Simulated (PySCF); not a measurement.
## Electronic structure of C4H13B2N (SMILES BNBC(C)(C)C) in real space

Input

```
{"job": {"kind": "uv", "xc": "B3LYP", "basis": "def2-SVPD", "ip": true, "dynamic": false}, "charge": 0, "multiplicity": 1}
B      3.249696    -0.283389     0.283004
N      1.927408    -0.035896    -0.158881
B      0.727370    -0.271258     0.573206
C     -0.715541     0.037064    -0.004016
C     -1.377473     1.048640     0.943913
C     -0.697774     0.596888    -1.426735
C     -1.512906    -1.275316     0.027410
H      3.423778    -0.740053     1.386573
H      4.177413    -0.033170    -0.452394
H      1.821169     0.347662    -1.094634
H      0.840547    -0.728012     1.689831
H     -0.842894     2.012557     0.953705
H     -1.408584     0.673064     1.978665
H     -2.416461     1.250923     0.629394
H     -1.720943     0.794426    -1.788816
H     -0.147393     1.550915    -1.486344
H     -0.236111    -0.107248    -2.139315
H     -1.075327    -2.037836    -0.637558
H     -1.552179    -1.700602     1.042432
H     -2.551871    -1.104685    -0.305257
```

Launched as:

```sh
OMP_NUM_THREADS=1 python probes_run.py task.json out
```

Geometry: PBE0-D3(BJ)/def2-SVP.

The calculation used B3LYP/def2-SVPD, SCF density, gas phase in PySCF 2.14.0.

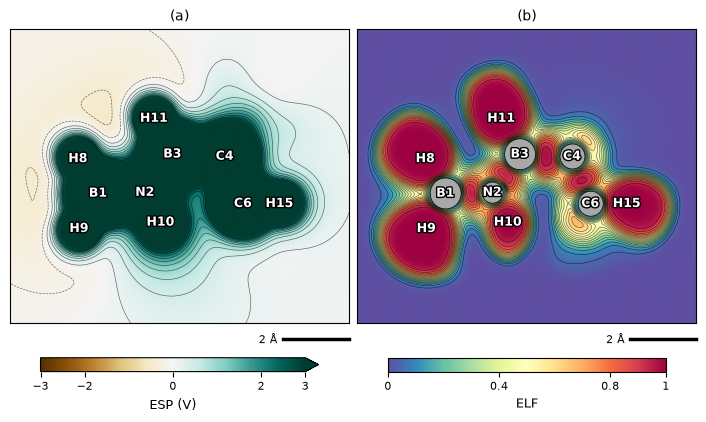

Figure 1. (a) molecular electrostatic potential; (b) electron localisation function on the plane of atoms B1, N2 and H10. Grey discs cover the atomic cores in the ELF map.

Q: What do the fields say about this system?

A: The section cuts through B, N, C and H sites. B–N (1.42 Å): the ELF peaks at about 0.95 between the atoms; a polar covalent bond. C–C (1.53 Å): the ELF peaks at about 0.95 between the atoms; localised, covalent bonding. C–B (1.58 Å): the ELF peaks at about 1 between the atoms; a covalent bond. N–H (1.02 Å): the ELF climbs to about 1 towards the hydrogen, as it does in any bond to H (a covalent bond by its length). C–H (1.10 Å): the ELF climbs to about 1 towards the hydrogen; a covalent bond by its length. In this plane, outside the dense part of the molecule, the potential is most negative (−0.5 V) near H11.

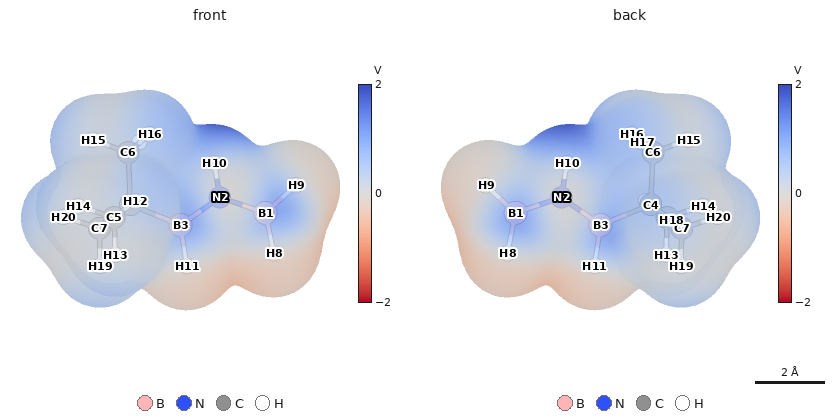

Figure 2. The electrostatic potential painted on the density surface at 0.002 e/bohr³, seen from the front and from behind; red is negative and blue positive.

Q: Where is the surface potential most negative and most positive?

A: The most negative region (about −0.5 V, or −12 kcal/mol for a unit charge) lies over H8 and H11, the most positive (about +1.7 V, or +39 kcal/mol for a unit charge) over H10.

Q: How polar is the molecule by this calculation?

A: Its dipole moment is 1.46 D.

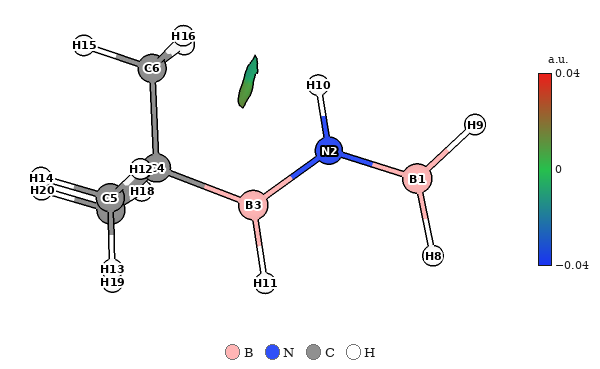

Figure 3. Non-covalent interaction (NCI) plot: the surface where the reduced density gradient is 0.5, for densities under 0.05 a.u., coloured by sign(λ₂)ρ; seen across its widest extent.

Q: Which non-covalent interactions does the plot reveal?

A: Between H10 and N2 on one side and C6 and H16 on the other: a weak contact, attractive (blue-green) on one side and crowded (olive to red) on the other.

Run time: the TDDFT B3LYP/def2-SVPD run behind this (20 atoms in its input) took 6.2 min (wall time) on one thread of Arm Neoverse V2, with a peak memory of 1.1 GiB. The host was shared, so the time is rough.
